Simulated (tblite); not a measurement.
Run report: C2H11NO3Si3, geometry relaxation (part 1 of 4)

C2H11NO3Si3, computed with GFN2-xTB geometry optimisation, gas phase (tblite 0.8.0).

It belongs to a series of runs on one base structure; here: constitutional isomer.

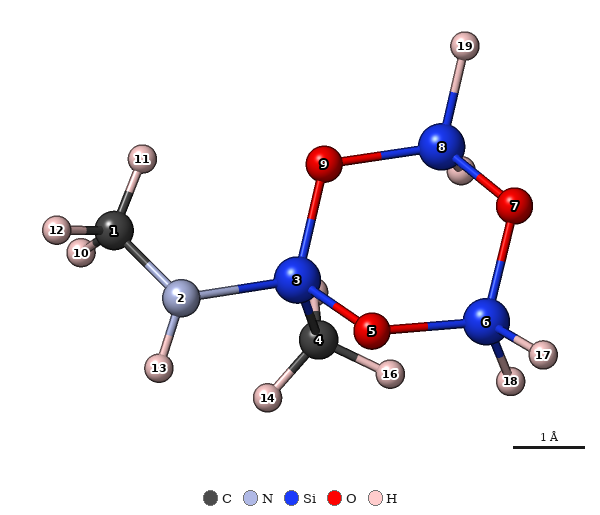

**Figure 1.** The starting structure (ball-and-stick view, seen on its broad side; atoms are numbered from 1 in the order of the input). Bond lengths as drawn: C–H 1.10 to 1.13 Å, C–N 1.42 Å, C–Si 1.86 Å, H–N 1.05 Å, H–Si 1.47 to 1.49 Å, N–Si 1.79 Å and O–Si 1.69 to 1.73 Å.

## Key numbers

| quantity | value |
| --- | --- |
| outcome | converged |
| total energy | −831.3582 eV |
| hardware | 1 CPU thread, shared host |
| wall time | 1.6 s |
| peak memory | 0.18 GiB |

## The input
```
{"job": {"kind": "relax", "xc": "GFN2-xTB", "basis": "xTB"}, "charge": 0, "multiplicity": 1}
C     -2.744700     1.233900    -0.427600
N     -2.044600     0.636900     0.652100
Si    -0.382500     0.109300     0.264600
C     -0.295900    -1.635900    -0.363100
O      0.478800     0.147400     1.759500
Si     2.087800    -0.371900     1.555500
O      2.865900     0.613500     0.401100
Si     2.055600     0.729800    -1.078900
O      0.377800     1.087300    -0.907500
H     -3.279000     0.451100    -1.026000
H     -2.113900     1.805900    -1.127700
H     -3.532500     1.897800     0.028500
H     -2.589700    -0.047000     1.224200
H     -1.197700    -2.171400    -0.023400
H     -0.208100    -1.693100    -1.455300
H      0.577500    -2.180300     0.099700
H      2.764800    -0.097500     2.855600
H      2.217300    -1.809400     1.292300
H      2.717500     1.805800    -1.842600
H      2.240500    -0.501400    -1.883700
```

The first line tells a small driver script what to run in tblite; the rest is the geometry in Å.

Launched with:
```bash
OMP_NUM_THREADS=1 python <driver script> task.json out
```

## What the program printed
```
step      E/eV     max force
  0    -829.72714    2.742
  1    -830.26192    1.931
  2    -830.56083    1.035
  3    -830.65820    0.866
  4    -830.71354    0.487
  5    -830.74267    0.528
  6    -830.78660    0.624
  7    -830.84043    0.716
  8    -830.88220    0.459
  9    -830.91208    0.330
 10    -830.94219    0.405
 11    -830.97418    0.604
 12    -831.00895    0.654
 13    -831.03836    0.498
 14    -831.05905    0.378
 15    -831.08044    0.445
 16    -831.10723    0.479
 17    -831.12935    0.488
 18    -831.14504    0.254
 19    -831.15904    0.317
 20    -831.17602    0.362
 21    -831.19663    0.434
 22    -831.21562    0.371
 23    -831.22771    0.187
 24    -831.23484    0.199
 25    -831.24125    0.299
 26    -831.24933    0.237
 27    -831.25767    0.154
 28    -831.26001    0.141
 29    -831.26299    0.130
 30    -831.26615    0.141
 31    -831.26963    0.170
 32    -831.27263    0.136
 33    -831.27553    0.131
 34    -831.27880    0.145
 35    -831.28221    0.119
 36    -831.28515    0.115
 37    -831.28769    0.110
 38    -831.29035    0.131
 39    -831.29344    0.126
 40    -831.29722    0.135
 41    -831.30055    0.138
 42    -831.30319    0.115
 43    -831.30616    0.131
 44    -831.30965    0.112
 45    -831.31283    0.123
 46    -831.31533    0.128
 47    -831.31756    0.097
 48    -831.31971    0.091
 49    -831.32146    0.093
 50    -831.32274    0.083
 51    -831.32366    0.084
 52    -831.32445    0.064
 53    -831.32519    0.061
 54    -831.32603    0.053
 55    -831.32651    0.052
 56    -831.32733    0.057
 57    -831.32803    0.060
 58    -831.32887    0.066
 59    -831.32978    0.071
 60    -831.33091    0.069
 61    -831.33226    0.074
 62    -831.33394    0.090
 63    -831.33605    0.111
 64    -831.33839    0.110
 65    -831.33993    0.134
 66    -831.34072    0.120
 67    -831.34207    0.093
 68    -831.34314    0.061
 69    -831.34453    0.069
 70    -831.34582    0.082
 71    -831.34770    0.100
 72    -831.34895    0.091
 73    -831.35041    0.062
 74    -831.35095    0.049
 75    -831.35140    0.036
 76    -831.35173    0.041
 77    -831.35206    0.030
 78    -831.35230    0.032
 79    -831.35246    0.029
 80    -831.35262    0.038
 81    -831.35282    0.032
 82    -831.35307    0.031
 83    -831.35326    0.025
 84    -831.35344    0.027
 85    -831.35359    0.031
 86    -831.35376    0.024
 87    -831.35390    0.023
 88    -831.35399    0.020
 89    -831.35404    0.019
 90    -831.35410    0.017
 91    -831.35418    0.017
 92    -831.35425    0.015
 93    -831.35431    0.015
 94    -831.35435    0.015
 95    -831.35439    0.012
 96    -831.35444    0.013
 97    -831.35449    0.015
 98    -831.35453    0.015
 99    -831.35456    0.013
100    -831.35459    0.012
101    -831.35464    0.016
102    -831.35470    0.022
103    -831.35478    0.030
104    -831.35489    0.033
105    -831.35500    0.028
106    -831.35509    0.019
107    -831.35517    0.020
108    -831.35524    0.019
109    -831.35534    0.021
110    -831.35547    0.026
111    -831.35562    0.027
112    -831.35574    0.025
113    -831.35582    0.022
114    -831.35588    0.018
115    -831.35593    0.020
116    -831.35598    0.022
117    -831.35604    0.021
118    -831.35610    0.016
119    -831.35616    0.020
120    -831.35621    0.021
121    -831.35626    0.018
122    -831.35633    0.017
123    -831.35639    0.018
124    -831.35645    0.016
125    -831.35652    0.019
126    -831.35660    0.025
127    -831.35670    0.025
128    -831.35677    0.036
129    -831.35688    0.027
130    -831.35697    0.023
131    -831.35713    0.020
132    -831.35725    0.024
133    -831.35745    0.033
134    -831.35760    0.029
135    -831.35775    0.024
136    -831.35788    0.035
137    -831.35798    0.033
138    -831.35805    0.018
139    -831.35808    0.012
140    -831.35810    0.011
141    -831.35813    0.012
142    -831.35815    0.012
143    -831.35817    0.008
```

## Trajectory as extended XYZ (Å, eV, eV/Å), 41 of the 144 frames kept, from step=0 to step=143
```
20
Properties=species:S:1:pos:R:3:forces:R:3 step=0 energy=-829.72714
C    -2.7447    1.2339   -0.4276   -2.0050   0.1680  -0.4400
N    -2.0446    0.6369    0.6521    2.4350  -1.1360   0.5480
Si   -0.3825    0.1093    0.2646   -0.4010   1.8390   1.3090
C    -0.2959   -1.6359   -0.3631    0.3760  -1.5680   0.1870
O     0.4788    0.1474    1.7595    1.2560  -0.8430  -2.2770
Si    2.0878   -0.3719    1.5555   -0.1020   1.7580   0.9680
O     2.8659    0.6135    0.4011   -2.2410  -1.3620  -0.4840
Si    2.0556    0.7298   -1.0789   -0.1810   0.8200   0.2480
O     0.3778    1.0873   -0.9075    1.4820  -1.4750   1.3350
H    -3.2790    0.4511   -1.0260    0.2070   0.5560   0.1180
H    -2.1139    1.8059   -1.1277   -0.1360  -0.3070   0.7030
H    -3.5325    1.8978    0.0285    0.5660  -0.3000  -0.6790
H    -2.5897   -0.0470    1.2242    0.5950   1.0360  -0.8830
H    -1.1977   -2.1714   -0.0234    0.4030   0.0180  -0.4310
H    -0.2081   -1.6931   -1.4553   -0.1400  -0.1490   0.4300
H     0.5775   -2.1803    0.0997   -1.0100   0.4790  -0.7240
H     2.7648   -0.0975    2.8556   -0.4100   0.1340  -0.7130
H     2.2173   -1.8094    1.2923   -0.0450   0.2840  -0.2050
H     2.7175    1.8058   -1.8426   -0.4280  -0.0960   0.5490
H     2.2405   -0.5014   -1.8837   -0.2210   0.1440   0.4400
20
Properties=species:S:1:pos:R:3:forces:R:3 step=4 energy=-830.71354
C    -2.7743    1.2219   -0.4201   -0.0490   0.0740  -0.1070
N    -1.9718    0.6372    0.6270    0.1660   0.1550   0.0040
Si   -0.3654    0.1246    0.2923   -0.0850  -0.3380  -0.1350
C    -0.3052   -1.6525   -0.3544   -0.0980  -0.2960  -0.0680
O     0.5377    0.1107    1.6500   -0.1170  -0.0320   0.3450
Si    2.0969   -0.3244    1.5876    0.0250  -0.2360   0.0640
O     2.7379    0.5333    0.3712    0.2920  -0.0610  -0.1150
Si    2.0455    0.7473   -1.0839    0.0660  -0.1140  -0.1540
O     0.4606    1.0103   -0.8159   -0.1290   0.1890  -0.0200
H    -3.2815    0.4671   -1.0263   -0.0640  -0.0610   0.0060
H    -2.1289    1.7866   -1.0785    0.1150   0.1320  -0.0650
H    -3.5211    1.8952    0.0033   -0.0280  -0.0210   0.0420
H    -2.5400    0.0103    1.1838    0.3300   0.1760   0.0400
H    -1.1915   -2.1928   -0.0498   -0.1400  -0.2130  -0.0900
H    -0.2190   -1.7074   -1.4334   -0.0980  -0.0340  -0.0790
H     0.5463   -2.1756    0.0673   -0.0540  -0.0630  -0.0820
H     2.7478   -0.0641    2.8362    0.0410   0.4360   0.2120
H     2.2127   -1.7556    1.2846    0.0330   0.0900  -0.0290
H     2.6872    1.8221   -1.7987   -0.1290   0.3780   0.2390
H     2.2209   -0.4835   -1.8453   -0.0760  -0.1590  -0.0070
20
Properties=species:S:1:pos:R:3:forces:R:3 step=7 energy=-830.84043
C    -2.7712    1.2272   -0.4301   -0.0480   0.1300  -0.1120
N    -1.9301    0.6797    0.6038    0.1370  -0.1280   0.0970
Si   -0.3559    0.0697    0.2772    0.0980   0.5340   0.3100
C    -0.3332   -1.6954   -0.3670    0.0450  -0.2780  -0.0900
O     0.5336    0.0893    1.6667   -0.0310  -0.2570  -0.1460
Si    2.1080   -0.3336    1.6066   -0.0920   0.6920   0.1600
O     2.7425    0.4880    0.3465    0.2100  -0.1410   0.0980
Si    2.0488    0.7355   -1.1061   -0.0830   0.2480   0.3330
O     0.4682    1.0111   -0.7855   -0.0230  -0.1180  -0.2070
H    -3.2932    0.4608   -1.0252    0.1800   0.1120   0.1060
H    -2.1192    1.8026   -1.0736   -0.0770   0.1050  -0.2420
H    -3.5254    1.8931    0.0049    0.1140  -0.0980  -0.0060
H    -2.4669    0.0572    1.1862    0.0300   0.0800   0.2400
H    -1.2189   -2.2453   -0.0750   -0.0420  -0.1510  -0.0540
H    -0.2417   -1.7218   -1.4441   -0.1080  -0.1040  -0.1820
H     0.5346   -2.1965    0.0451   -0.0750  -0.2350  -0.0590
H     2.7462    0.0291    2.8628   -0.1560   0.1970  -0.2490
H     2.2188   -1.7294    1.2762    0.1180  -0.4660   0.0110
H     2.6502    1.8963   -1.7368   -0.1800   0.0390   0.2110
H     2.1996   -0.5070   -1.8356   -0.0180  -0.1610  -0.2210
20
Properties=species:S:1:pos:R:3:forces:R:3 step=11 energy=-830.97418
C    -2.7474    1.2483   -0.4427    0.1400  -0.0450   0.1370
N    -1.8791    0.7170    0.5885   -0.0610   0.0500   0.0730
Si   -0.3368    0.0507    0.2781   -0.1340  -0.4420  -0.3180
C    -0.3626   -1.7534   -0.3936    0.0060   0.1740  -0.0090
O     0.5234    0.0259    1.6701    0.0530   0.0340  -0.0350
Si    2.1150   -0.2944    1.6297    0.0480  -0.5760  -0.1750
O     2.7852    0.4244    0.3345   -0.0210   0.1750   0.0060
Si    2.0506    0.7356   -1.0854    0.1010  -0.2290  -0.0960
O     0.4706    0.9888   -0.7889   -0.0330  -0.1020  -0.0290
H    -3.2674    0.4699   -1.0089    0.1290  -0.0730  -0.0600
H    -2.1312    1.8382   -1.1158   -0.0870  -0.0390  -0.0190
H    -3.5102    1.8810    0.0100    0.0490   0.1120   0.0520
H    -2.3825    0.1354    1.2398   -0.1680   0.1840   0.0990
H    -1.2486   -2.3276   -0.1169    0.1240   0.1740  -0.0090
H    -0.2911   -1.7629   -1.4809   -0.0360  -0.0510   0.0910
H     0.5047   -2.2757    0.0037   -0.1020  -0.1030  -0.1170
H     2.7156    0.1846    2.8521   -0.0650   0.1520  -0.0700
H     2.2482   -1.7336    1.2949    0.0780   0.2790   0.3450
H     2.5687    1.9830   -1.6183   -0.0590  -0.0940   0.1060
H     2.1696   -0.5247   -1.8529    0.0360   0.4190   0.0270
20
Properties=species:S:1:pos:R:3:forces:R:3 step=14 energy=-831.05905
C    -2.7150    1.2610   -0.4355   -0.1420  -0.0550  -0.0230
N    -1.8447    0.7391    0.5953    0.0950   0.0710   0.0180
Si   -0.3386    0.0058    0.2529   -0.0920  -0.1970  -0.0070
C    -0.3776   -1.7816   -0.4186   -0.0110  -0.2670  -0.0970
O     0.5264   -0.0290    1.6454   -0.0190   0.0150  -0.0910
Si    2.1233   -0.3081    1.6295   -0.0110   0.1120   0.0950
O     2.8124    0.3975    0.3353   -0.0780   0.0690   0.0130
Si    2.0602    0.7223   -1.0639   -0.0700   0.1610  -0.0480
O     0.4706    0.9422   -0.8047   -0.0880  -0.0830   0.0320
H    -3.2175    0.4720   -1.0003   -0.0380  -0.1490  -0.0150
H    -2.1578    1.8587   -1.1554    0.1770  -0.0730   0.2450
H    -3.4835    1.8850    0.0197    0.0150   0.0750   0.0380
H    -2.3533    0.2263    1.3022   -0.0960   0.2240  -0.0670
H    -1.2535   -2.3613   -0.1475   -0.2100   0.1570   0.1330
H    -0.3349   -1.8042   -1.5028    0.0540   0.0650  -0.0980
H     0.4656   -2.3579   -0.0467    0.1020   0.0870  -0.0460
H     2.6720    0.3199    2.8117   -0.0400   0.0210  -0.0400
H     2.2891   -1.7224    1.3663    0.1470  -0.2840   0.2020
H     2.4948    2.0233   -1.5103    0.1240   0.0640  -0.0430
H     2.1568   -0.4778   -1.8756    0.1830  -0.0120  -0.2010
20
Properties=species:S:1:pos:R:3:forces:R:3 step=18 energy=-831.14504
C    -2.7018    1.2589   -0.4280    0.0880   0.0250  -0.0280
N    -1.8040    0.7731    0.6009   -0.1310  -0.0870  -0.0520
Si   -0.3606   -0.0757    0.2271    0.0380   0.2220   0.1180
C    -0.4014   -1.8511   -0.4626   -0.0940   0.1490   0.0380
O     0.5263   -0.0867    1.6008   -0.0210  -0.1850   0.1440
Si    2.1297   -0.3144    1.6398    0.0010   0.0200  -0.0020
O     2.8097    0.3851    0.3355   -0.1290  -0.1220  -0.0880
Si    2.0522    0.7370   -1.0571   -0.0320   0.0330  -0.0850
O     0.4527    0.8704   -0.8169   -0.0220  -0.0060  -0.1500
H    -3.1780    0.4446   -0.9892   -0.1000   0.1000   0.1330
H    -2.1411    1.8590   -1.1375    0.1600  -0.0180  -0.0110
H    -3.4542    1.9011    0.0346   -0.0410  -0.1460  -0.0850
H    -2.3443    0.3722    1.3520    0.1020   0.0020   0.1100
H    -1.3054   -2.3623   -0.1499   -0.0160  -0.1440  -0.0730
H    -0.3686   -1.8364   -1.5480   -0.0700  -0.0910  -0.0160
H     0.4510   -2.4254   -0.1085   -0.0590   0.0080  -0.0200
H     2.6183    0.4562    2.7641   -0.0260  -0.0750   0.0460
H     2.3666   -1.7557    1.4987    0.0630   0.1590   0.1450
H     2.4536    2.0773   -1.4157    0.0890   0.0430  -0.0690
H     2.1942   -0.4163   -1.9430    0.1970   0.1120  -0.0540
20
Properties=species:S:1:pos:R:3:forces:R:3 step=21 energy=-831.19663
C    -2.6822    1.2621   -0.4301    0.0160  -0.0210   0.0690
N    -1.7949    0.7784    0.5987    0.0860  -0.0310   0.2220
Si   -0.3661   -0.0881    0.2333   -0.0090  -0.3670  -0.2310
C    -0.4344   -1.8744   -0.4845   -0.0200   0.1030   0.0310
O     0.5206   -0.1586    1.5996   -0.0420  -0.0180   0.1270
Si    2.1331   -0.3058    1.6512    0.0040  -0.2370   0.0350
O     2.7825    0.3501    0.3166   -0.0230  -0.0450  -0.0960
Si    2.0411    0.7577   -1.0701    0.1080  -0.0620  -0.1940
O     0.4378    0.8252   -0.8497   -0.0020   0.0810  -0.0340
H    -3.1751    0.4446   -0.9603   -0.0390  -0.0130  -0.1470
H    -2.0984    1.8552   -1.1271   -0.0260  -0.0600  -0.1000
H    -3.4451    1.8862    0.0273   -0.0630   0.1300  -0.0290
H    -2.3146    0.4650    1.4020    0.0750  -0.0650   0.0750
H    -1.3421   -2.3918   -0.1664    0.1990   0.0010  -0.1180
H    -0.4045   -1.8718   -1.5776   -0.1270   0.0290   0.2230
H     0.4279   -2.4616   -0.1508   -0.2630   0.1520  -0.0040
H     2.5804    0.5288    2.7454   -0.0020  -0.0330   0.0760
H     2.4281   -1.7507    1.6057    0.0180   0.3180   0.0800
H     2.4446    2.1216   -1.3691   -0.0080  -0.1000  -0.0230
H     2.2563   -0.3615   -1.9973    0.1180   0.2390   0.0390
20
Properties=species:S:1:pos:R:3:forces:R:3 step=25 energy=-831.24125
C    -2.6572    1.2580   -0.4146   -0.0250  -0.0160  -0.0100
N    -1.7635    0.7815    0.6225   -0.1120  -0.0330   0.0150
Si   -0.3742   -0.1446    0.2145   -0.0530   0.2390   0.1130
C    -0.4786   -1.8987   -0.5120   -0.0570  -0.0820  -0.0270
O     0.5096   -0.2496    1.5893    0.0010   0.0070  -0.0750
Si    2.1297   -0.3060    1.6671   -0.0810   0.2300   0.0350
O     2.7465    0.2947    0.2882    0.0660  -0.0870   0.0420
Si    2.0369    0.7747   -1.0925   -0.0320   0.0420   0.1410
O     0.4269    0.7676   -0.8845    0.0460  -0.0380   0.0550
H    -3.1605    0.4435   -0.9515    0.0780   0.0210   0.0320
H    -2.0678    1.8341   -1.1281   -0.0820  -0.0920   0.0210
H    -3.4301    1.8972    0.0157    0.1300   0.0310   0.0040
H    -2.2663    0.5705    1.4750    0.2270  -0.1040  -0.1640
H    -1.3673   -2.4266   -0.1974   -0.1970  -0.0810   0.0850
H    -0.4717   -1.9032   -1.5943   -0.0610   0.1190  -0.1660
H     0.3701   -2.4939   -0.1975    0.1260  -0.0320   0.1070
H     2.5271    0.6174    2.7220   -0.0520  -0.1020  -0.0510
H     2.5128   -1.7088    1.7525    0.0460   0.0170  -0.0150
H     2.4233    2.1589   -1.3086   -0.0470  -0.0530  -0.0220
H     2.3492   -0.2563   -2.0686    0.0780   0.0130  -0.1210
```

Hardware: one thread of Arm Neoverse V1. The machine was shared with other jobs.
